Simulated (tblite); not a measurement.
# C$_{4}$H$_{8}$NPSi: geometry relaxation

C$_{4}$H$_{8}$NPSi, computed with GFN2-xTB geometry optimisation, gas phase (tblite 0.8.0).

It belongs to a series of runs on one base structure; here: H on Si replaced by PH2.

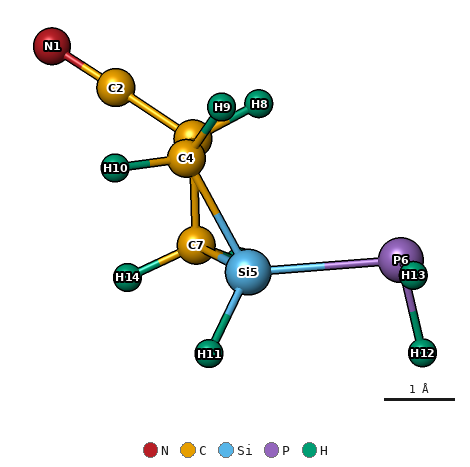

Fig. 1: The structure as given in the input (ball-and-stick view, seen at a tilt; atoms are numbered from 1 in the order of the input).

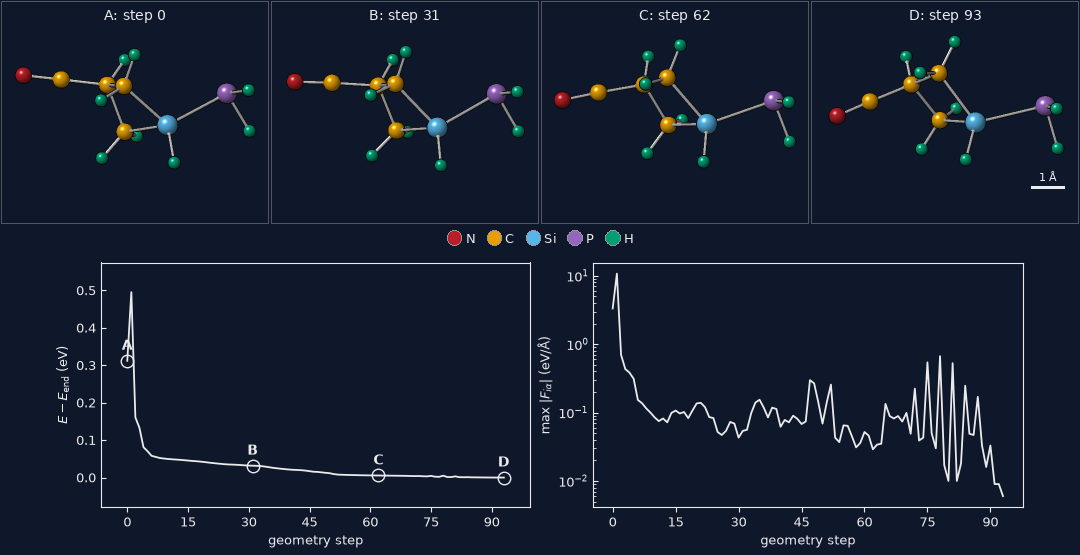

Fig. 2: Frames of the relaxation (ball-and-stick view, seen at a tilt) above the curves, on which the letters mark them (steps are counted from 0).

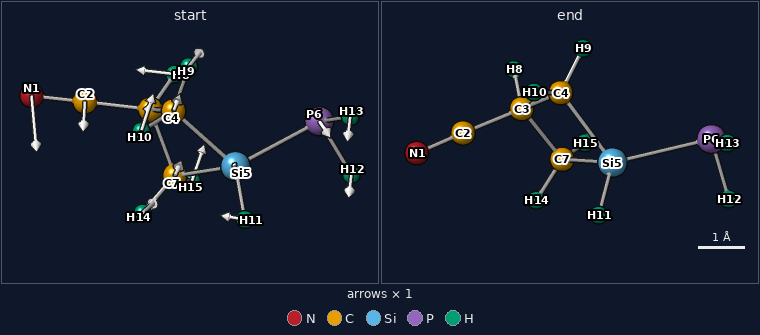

Fig. 3: Before (left) and after (right) the relaxation, at one scale (ball-and-stick view, seen at a tilt). The white arrows give the displacements, at true length. The largest move after the best rigid fit is that of N1, 1.57 Å. Largest moves by element: N 1.57 Å, H 0.91 Å, C 0.86 Å, P 0.55 Å, Si 0.13 Å. Among the contacts that change: Si5–P6 2.196 → 2.241 Å, C4–Si5 1.874 → 1.916 Å, P6–H13 1.423 → 1.384 Å, C3–C7 1.582 → 1.547 Å. Among the angles that change: C4–C3–C7 94.8° → 100.6°, Si5–C4–H10 112.2° → 117.9°, C2–C3–C4 115.5° → 110.9°. After 93 geometry steps the energy has fallen by 0.312 eV. Largest force component: 3.3 eV/Å at the start, 0.006 eV/Å at the end. (Atoms are counted from 1 in the order of the input.)

These pictures come from the run below.

### Input
```
{"job": {"kind": "relax", "xc": "GFN2-xTB", "basis": "xTB"}, "charge": 0, "multiplicity": 1}
N      3.494200    -1.085900    -0.977100
C      2.356900    -0.822900    -0.854300
C      0.962900    -0.507300    -0.669200
C      0.328300    -1.020300     0.666700
Si    -0.783500     0.487700     0.705800
P     -2.653300     0.231300    -0.416400
C      0.672000     1.019900    -0.376100
H      0.389800    -0.852100    -1.543800
H     -0.173400    -1.996700     0.603200
H      1.014700    -1.054500     1.530000
H     -0.907000     1.176900     2.002300
H     -3.138200     1.552200    -0.296700
H     -3.446500    -0.276500     0.650900
H      1.455100     1.526300     0.200800
H      0.423500     1.629800    -1.248000
```

The first line tells a small driver script what to run in tblite; the rest is the geometry in Å.

Command:
```bash
OMP_NUM_THREADS=1 python <driver script> task.json out
```

### What the program printed
```
step      E/eV     max force
  0    -536.89469    3.453
  1    -536.71133   11.154
  2    -537.04598    0.721
  3    -537.07365    0.452
  4    -537.12548    0.424
  5    -537.13624    0.320
  6    -537.14847    0.200
  7    -537.15139    0.144
  8    -537.15428    0.144
  9    -537.15571    0.115
 10    -537.15691    0.097
 11    -537.15776    0.103
 12    -537.15851    0.105
 13    -537.15924    0.088
 14    -537.16015    0.102
 15    -537.16115    0.127
 16    -537.16209    0.122
 17    -537.16296    0.112
 18    -537.16390    0.117
 19    -537.16509    0.116
 20    -537.16644    0.139
 21    -537.16768    0.146
 22    -537.16879    0.134
 23    -537.16990    0.106
 24    -537.17091    0.111
 25    -537.17158    0.074
 26    -537.17201    0.050
 27    -537.17249    0.060
 28    -537.17318    0.090
 29    -537.17397    0.087
 30    -537.17455    0.054
 31    -537.17490    0.061
 32    -537.17528    0.075
 33    -537.17597    0.129
 34    -537.17721    0.172
 35    -537.17895    0.171
 36    -537.18059    0.119
 37    -537.18188    0.095
 38    -537.18308    0.129
 39    -537.18420    0.122
 40    -537.18515    0.071
 41    -537.18589    0.086
 42    -537.18629    0.082
 43    -537.18698    0.102
 44    -537.18798    0.091
 45    -537.18952    0.086
 46    -537.19107    0.083
 47    -537.19148    0.308
 48    -537.19273    0.272
 49    -537.19394    0.147
 50    -537.19501    0.069
 51    -537.19733    0.140
 52    -537.19865    0.259
 53    -537.19914    0.046
 54    -537.19946    0.041
 55    -537.19975    0.066
 56    -537.19994    0.066
 57    -537.20025    0.048
 58    -537.20046    0.033
 59    -537.20065    0.038
 60    -537.20080    0.053
 61    -537.20095    0.050
 62    -537.20108    0.036
 63    -537.20120    0.039
 64    -537.20135    0.038
 65    -537.20149    0.136
 66    -537.20164    0.092
 67    -537.20177    0.084
 68    -537.20193    0.090
 69    -537.20208    0.075
 70    -537.20241    0.101
 71    -537.20273    0.054
 72    -537.20248    0.236
 73    -537.20317    0.043
 74    -537.20339    0.046
 75    -537.20218    0.586
 76    -537.20429    0.059
 77    -537.20469    0.037
 78    -537.20160    0.737
 79    -537.20507    0.022
 80    -537.20530    0.014
 81    -537.20337    0.590
 82    -537.20557    0.012
 83    -537.20572    0.020
 84    -537.20557    0.276
 85    -537.20599    0.055
 86    -537.20608    0.052
 87    -537.20620    0.192
 88    -537.20635    0.037
 89    -537.20644    0.019
 90    -537.20654    0.035
 91    -537.20656    0.013
 92    -537.20657    0.011
 93    -537.20659    0.008
```

### Trajectory as extended XYZ (Å, eV, eV/Å), 7 of the 94 frames kept, from step=0 to step=93
```
15
Properties=species:S:1:pos:R:3:forces:R:3 step=0 energy=-536.89469
N     3.4942   -1.0859   -0.9771   -3.3360   0.8110   0.3700
C     2.3569   -0.8229   -0.8543    2.8480  -0.7260  -0.2340
C     0.9629   -0.5073   -0.6692    0.2830   0.7550   0.8710
C     0.3283   -1.0203    0.6667    0.0470  -1.1610  -0.0780
Si   -0.7835    0.4877    0.7058   -0.2750   0.8650   1.0950
P    -2.6533    0.2313   -0.4164   -1.0670  -0.0560  -0.1420
C     0.6720    1.0199   -0.3761    0.0140  -0.0480  -0.6930
H     0.3898   -0.8521   -1.5438    0.1360   0.1060   0.2970
H    -0.1734   -1.9967    0.6032    0.4120   0.1290  -0.1010
H     1.0147   -1.0545    1.5300   -0.0590   0.0000  -0.6730
H    -0.9070    1.1769    2.0023    0.0410  -0.0210  -0.0030
H    -3.1382    1.5522   -0.2967    0.2160  -0.4710   0.1060
H    -3.4465   -0.2765    0.6509    0.4300   0.3480  -0.4310
H     1.4551    1.5263    0.2008   -0.0570  -0.3690  -0.3470
H     0.4235    1.6298   -1.2480    0.3670  -0.1610  -0.0400
15
Properties=species:S:1:pos:R:3:forces:R:3 step=16 energy=-537.16209
N     3.4415   -1.0414   -0.9144   -0.0410   0.0120   0.0030
C     2.3280   -0.7980   -0.8050    0.0680   0.0300   0.0970
C     0.9427   -0.4755   -0.6250   -0.0020  -0.0050  -0.0330
C     0.3020   -1.0487    0.6578    0.0080   0.0310  -0.0230
Si   -0.7933    0.5256    0.7668    0.0110  -0.0010  -0.0050
P    -2.6636    0.2236   -0.4286   -0.0560   0.0050   0.0160
C     0.6468    1.0238   -0.4030   -0.0030  -0.0250   0.0120
H     0.3924   -0.8310   -1.5012   -0.0080  -0.0190  -0.0300
H    -0.1288   -2.0384    0.5307   -0.0410   0.0170   0.0150
H     1.0322   -1.0978    1.4635    0.0030  -0.0250  -0.0170
H    -0.8919    1.2065    2.0647    0.0370  -0.0140  -0.0150
H    -3.1275    1.5222   -0.2766    0.0220  -0.0380   0.0150
H    -3.4228   -0.2449    0.6348    0.0380   0.0310  -0.0310
H     1.4632    1.5024    0.1353    0.0070  -0.0060  -0.0390
H     0.4749    1.5796   -1.3216   -0.0420   0.0070   0.0330
15
Properties=species:S:1:pos:R:3:forces:R:3 step=31 energy=-537.17490
N     3.4675   -0.9635   -0.7604    0.0050   0.0000   0.0050
C     2.3410   -0.7628   -0.7320    0.0210   0.0000   0.0030
C     0.9370   -0.4859   -0.6466    0.0140   0.0040   0.0240
C     0.2743   -1.0658    0.6245   -0.0010  -0.0050   0.0140
Si   -0.7706    0.5331    0.7894    0.0020  -0.0170  -0.0260
P    -2.6457    0.2370   -0.3988   -0.0200   0.0090   0.0160
C     0.6202    1.0133   -0.4390    0.0100   0.0090  -0.0040
H     0.4456   -0.8654   -1.5476   -0.0010   0.0180   0.0340
H    -0.2128   -2.0262    0.4765   -0.0040  -0.0020  -0.0310
H     1.0066   -1.1828    1.4205    0.0080  -0.0060   0.0070
H    -0.8011    1.2079    2.0956    0.0000  -0.0290  -0.0540
H    -3.1044    1.5350   -0.2478   -0.0200  -0.0020   0.0240
H    -3.4018   -0.2357    0.6612   -0.0120   0.0270   0.0070
H     1.4578    1.5194    0.0360    0.0060   0.0140   0.0060
H     0.3819    1.5503   -1.3534   -0.0080  -0.0180  -0.0240
15
Properties=species:S:1:pos:R:3:forces:R:3 step=46 energy=-537.19107
N     3.5766   -0.7848   -0.3758   -0.0480   0.0370   0.0280
C     2.4459   -0.6620   -0.5072    0.0220  -0.0540  -0.0060
C     1.0272   -0.5075   -0.6535    0.0290   0.0300  -0.0520
C     0.2237   -1.1333    0.5150    0.0440   0.0110  -0.0560
Si   -0.7543    0.4997    0.7302   -0.0740   0.0230  -0.0270
P    -2.7642    0.3328   -0.2575    0.0270  -0.0030  -0.0130
C     0.5753    0.9729   -0.5688   -0.0340  -0.0090   0.0380
H     0.7345   -0.9483   -1.6104   -0.0010  -0.0050   0.0130
H    -0.3257   -2.0250    0.2208   -0.0120   0.0130  -0.0250
H     0.8638   -1.4132    1.3491    0.0190   0.0720  -0.0030
H    -0.6375    1.1495    2.0428   -0.0110   0.0010  -0.0090
H    -3.1385    1.6483   -0.0383    0.0190  -0.0090   0.0340
H    -3.4363   -0.1239    0.8636    0.0200   0.0230   0.0270
H     1.3684    1.6269   -0.2103   -0.0040  -0.0690   0.0460
H     0.2366    1.3761   -1.5217    0.0030  -0.0620   0.0060
15
Properties=species:S:1:pos:R:3:forces:R:3 step=62 energy=-537.20108
N     3.5801   -0.6538   -0.1188    0.0090  -0.0090   0.0000
C     2.4691   -0.6107   -0.3902   -0.0290   0.0210  -0.0070
C     1.0669   -0.5261   -0.6831    0.0030  -0.0160   0.0000
C     0.2045   -1.1695    0.4310   -0.0010   0.0010   0.0070
Si   -0.7679    0.4654    0.6616   -0.0160   0.0220  -0.0080
P    -2.8464    0.3890   -0.1753   -0.0040   0.0030   0.0050
C     0.5528    0.9348   -0.6463    0.0130  -0.0170  -0.0010
H     0.8837   -0.9934   -1.6542    0.0090   0.0080   0.0150
H    -0.3412   -2.0476    0.0929    0.0020   0.0140  -0.0170
H     0.8049   -1.4678    1.2878    0.0070   0.0020  -0.0020
H    -0.5939    1.1094    1.9718    0.0080  -0.0040   0.0020
H    -3.1252    1.7151    0.1101    0.0080   0.0010  -0.0090
H    -3.4215   -0.0482    1.0058    0.0030  -0.0110   0.0010
H     1.3181    1.6251   -0.2970   -0.0070  -0.0080  -0.0060
H     0.2117    1.2861   -1.6179   -0.0030  -0.0090   0.0190
15
Properties=species:S:1:pos:R:3:forces:R:3 step=78 energy=-537.20160
N     3.4997   -0.3928    0.3631   -0.6680  -0.0590  -0.3060
C     2.4575   -0.4701   -0.1168    0.4400   0.0580   0.2010
C     1.1367   -0.5419   -0.6885    0.1360  -0.0160   0.0070
C     0.1498   -1.2297    0.2875    0.0230  -0.0780  -0.0010
Si   -0.7276    0.4429    0.6197    0.0020  -0.0140  -0.0090
P    -2.8800    0.4741   -0.0133    0.0140   0.0110   0.0220
C     0.5014    0.8680   -0.7909    0.0380   0.0310  -0.0380
H     1.2098   -1.0535   -1.6577   -0.0070   0.0790   0.1400
H    -0.4554   -1.9857   -0.2164    0.0660   0.0760   0.0500
H     0.6496   -1.7119    1.1290   -0.0510   0.0490  -0.0960
H    -0.3762    1.0442    1.9167   -0.0160  -0.0060  -0.0330
H    -3.0720    1.8054    0.3125    0.0140   0.0070  -0.0110
H    -3.3653    0.0455    1.2103    0.0190  -0.0140  -0.0030
H     1.2168    1.6711   -0.6073   -0.0710  -0.0890  -0.0270
H     0.0508    1.0424   -1.7700    0.0610  -0.0350   0.1040
15
Properties=species:S:1:pos:R:3:forces:R:3 step=93 energy=-537.20659
N     3.4669   -0.3572    0.4268   -0.0010  -0.0010   0.0000
C     2.4439   -0.4465   -0.0781    0.0000   0.0000   0.0010
C     1.1468   -0.5412   -0.6846    0.0020   0.0010   0.0000
C     0.1444   -1.2381    0.2648    0.0000   0.0020   0.0000
Si   -0.7258    0.4349    0.6065    0.0010  -0.0010   0.0000
P    -2.8852    0.4868    0.0111   -0.0020   0.0010  -0.0020
C     0.4955    0.8560   -0.8094   -0.0020  -0.0010   0.0020
H     1.2560   -1.0516   -1.6454    0.0010  -0.0040  -0.0010
H    -0.4591   -1.9746   -0.2617   -0.0020  -0.0040  -0.0040
H     0.6262   -1.7401    1.1001    0.0040  -0.0020   0.0060
H    -0.3573    1.0350    1.8972   -0.0010   0.0020   0.0010
H    -3.0529    1.8197    0.3426    0.0020   0.0010   0.0000
H    -3.3426    0.0564    1.2441    0.0010  -0.0010   0.0010
H     1.1980    1.6700   -0.6485    0.0030   0.0050   0.0020
H     0.0406    0.9984   -1.7874   -0.0050   0.0040  -0.0050
```

### Key numbers

| quantity | value |
| --- | --- |
| outcome | converged |
| total energy | −537.2066 eV |
| hardware | 1 CPU thread, shared host |
| wall time | 1.1 s |
| peak memory | 0.18 GiB |

Hardware: one thread of Arm Neoverse N1. The machine was shared with other jobs.
